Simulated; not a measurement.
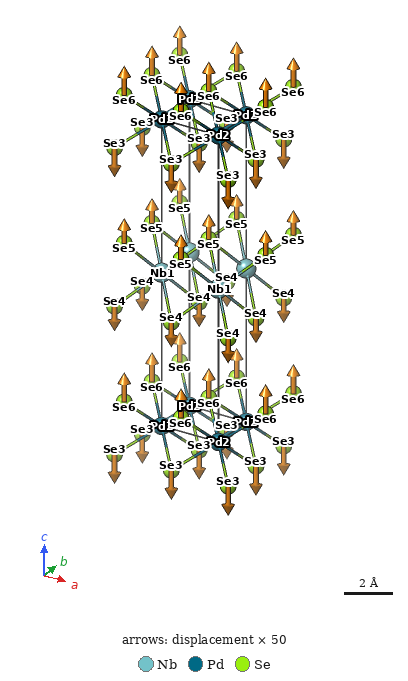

This is a relaxation of solid NbPdSe4 (a generated structure, set up in P-3m1). The starting structure is drawn; orange arrows show the displacements (the part carried along by the change of the cell is left out), 50 times their true length.

Style: ball-and-stick. Shown: the cell of the calculation, slightly off an axis.

Method: DFT PBE, scalar-relativistic, plane waves, PAW.

Input
```yaml
crystal:
  lattice:
    - [3.6073507309, 2.89e-08, 0.0]
    - [-1.8036753904, 3.1240573588, 0.0]
    - [0.0, 0.0, 13.2347624]
  atoms:
    - { symbol: Nb, position: [0.0, 0.0, 0.5] }
    - { symbol: Pd, position: [0.0, 0.0, 0.0] }
    - { symbol: Se, position: [0.3333333333, 0.6666666667, 0.895182] }
    - { symbol: Se, position: [0.3333333333, 0.6666666667, 0.377864] }
    - { symbol: Se, position: [0.6666666667, 0.3333333333, 0.622136] }
    - { symbol: Se, position: [0.6666666667, 0.3333333333, 0.104818] }
basis:
  ecutwfc: 420
kpoints:
  mp_grid: { grid: [12, 12, 4] }
hamiltonian:
  xc: pbe
scf:
  occupations: { method: fermi_dirac, width: 0.15 }
output:
  forces: true
  stress: true
  eigenvalues: true
relax:
  adjacent_minimum: "off"
  f_tol: 0.001
  max_steps: 60
  cell: { stress_tol: 0.01 }
```

Run as
```bash
dft run input.yaml --threads 4 --pin off --max-ram 8192MiB --backend cpu --events-out ev --progress --plain --runs-dir out
```

### Describe the change and its energy.

The largest moves relative to the cell, 0.026 Å, are those of Se3 and Se6. Se6 goes along +c. Nb and Pd stay in place. Cell: a = b 3.607 → 3.605 Å (−0.1 %), c 13.235 → 13.073 Å (−1.2 %). Volume −1.4 %. The space group stays P-3m1 (No. 164). The energy falls by 0.9 meV per cell of the calculation in 5 accepted moves (6 points after the start). The largest force component goes from 0.066 to 0.00026 eV/Å. Pressure: 0.12 GPa at the start and 0.00 GPa at the end. The SCF was repeated once at an unchanged geometry on a basis and grid sized afresh for the cell, which shifted the energy by 0.3 meV per cell of the calculation at most.

Limits of the set-up: layers or molecules are held without a dispersion correction, so their spacing is unreliable.

Time and hardware: the PBE cell relaxation behind this (6 atoms in its input) took 41 s (wall time) on 4 threads of Intel Xeon Platinum 8488C (Sapphire Rapids), with a peak memory of 0.88 GiB. The host was shared, and the program was a development build.
